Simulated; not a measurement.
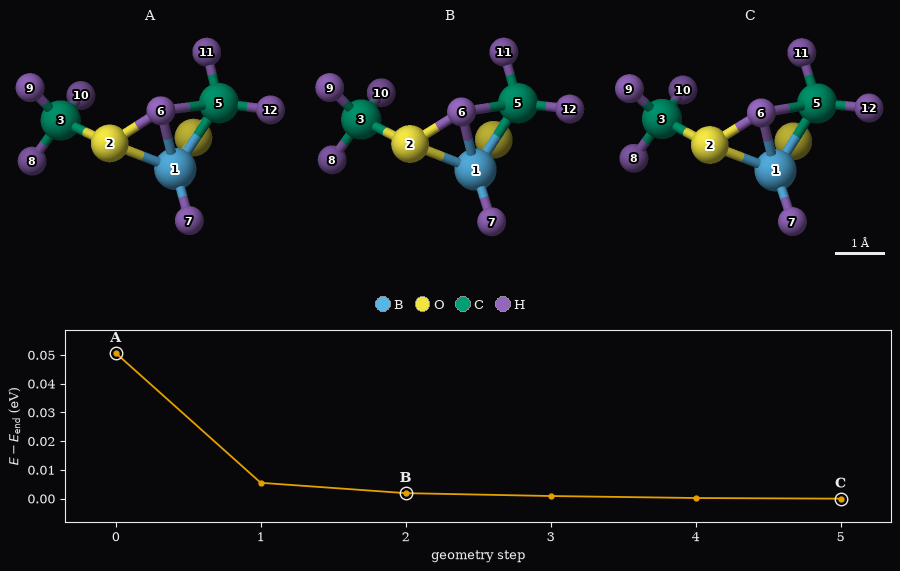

Frames of a constrained relaxation of C₂H₇BO₂, marked on the history of the run. A ball-and-stick model, seen face on.

The reaction that was planned forms O2–H6, B1–C5 and breaks B1–O2, C5–H6 (atoms numbered from 1 in input order).

Level of theory: RKS PBE0-D4/def2-SVP. Settings: held fixed: the distance between atoms 2 (O) and 6 (H), the distance between atoms 1 (B) and 5 (C), the distance between atoms 1 (B) and 2 (O), the distance between atoms 5 (C) and 6 (H), counting from 1; force threshold 0.04 eV/Å; at most 150 steps.

### Describe the path.

The energy falls by 0.051 eV in 5 geometry steps. Largest force component left free by the constraints: 0.88 eV/Å at the start, 0.011 eV/Å at the end. An H atom moves most after the best rigid fit: 0.14 Å. By element the largest moves are H 0.14 Å, O 0.08 Å, C 0.06 Å, B 0.03 Å. Some distances before and after: B–H 1.167 → 1.202 Å, B–H 1.489 → 1.474 Å, C–H 1.093 → 1.103 Å. Bond angles that change, for instance: H–B–H 129.2° → 125.1°, O–B–H 97.8° → 100.3°. Cost: 6.5 s on 4 threads of Intel Xeon 6975P-C, on a shared host. From step 0 to 2: an H atom moves most (0.07 Å), energy −0.049 eV. From step 2 to 5: an H atom moves most (0.08 Å), energy −0.002 eV.

```csv
step,"E − E(0), eV","largest force component, eV/Å"
0,0.0000,0.8778
1,-0.0452,0.2227
2,-0.0488,0.0580
3,-0.0498,0.0480
4,-0.0505,0.0662
5,-0.0507,0.0111
```
